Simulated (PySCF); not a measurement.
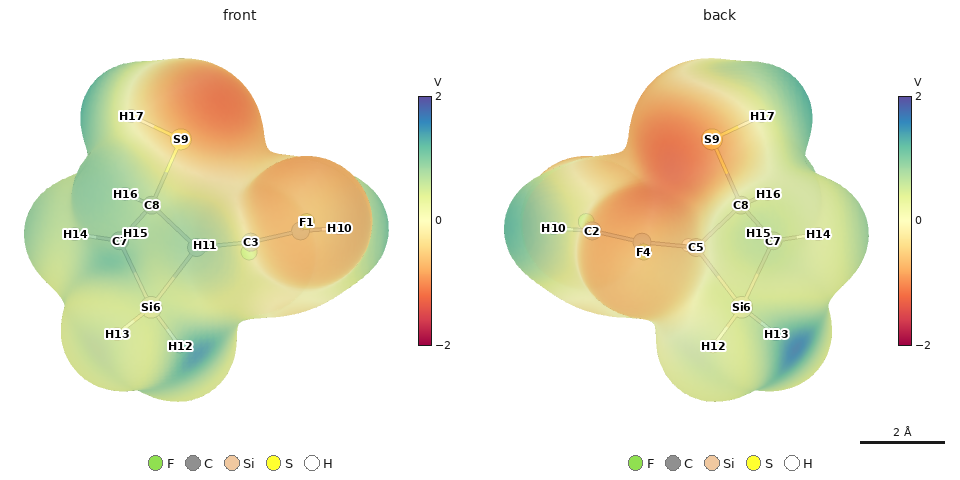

C5H8F2SSi. The electrostatic potential painted on the density surface at 0.002 e/bohr³, seen from the front and from behind; red is negative and blue positive.

Geometry: GFN2-xTB.

Level of theory: PySCF, PBE0/pcSseg-1, SCF density, gas phase, non-relativistic.

Input

```
{"job": {"kind": "nmr", "xc": "PBE0", "basis": "pcSseg-1"}, "charge": 0, "multiplicity": 1}
F     -2.963119     1.011096    -1.228628
C     -2.665393     0.508804    -0.018889
C     -1.461957     0.014506     0.239012
F     -1.263554    -0.492290     1.479997
C     -0.310009    -0.101293    -0.675925
Si     0.666690    -1.754920    -0.412100
C      1.723603    -0.444433     0.490777
C      0.943549     0.673500    -0.212460
S      0.567563     2.141930     0.828219
H     -3.485921     0.554141     0.679057
H     -0.639664     0.192342    -1.670907
H     -0.006095    -2.770943     0.381836
H      1.228125    -2.247841    -1.666888
H      2.799571    -0.398615     0.337834
H      1.535422    -0.431899     1.563663
H      1.484157     1.044576    -1.083979
H      1.840034     2.513371     0.959472
```

Command:

```sh
OMP_NUM_THREADS=1 python probes_run.py task.json out
```

Which sites attract a positive test charge, and which a negative one?

A positive charge is drawn to the negative regions and a negative charge to the positive ones. The most negative region (about −1.2 V) lies over S9, the most positive (about +1.5 V) over Si6.

Run time: the PBE0/pcSseg-1 NMR shielding run behind this (17 atoms in its input) took 88 s of wall time on one thread of Arm Neoverse N1, with a peak memory of 0.94 GiB. The host was shared, so the time is rough.
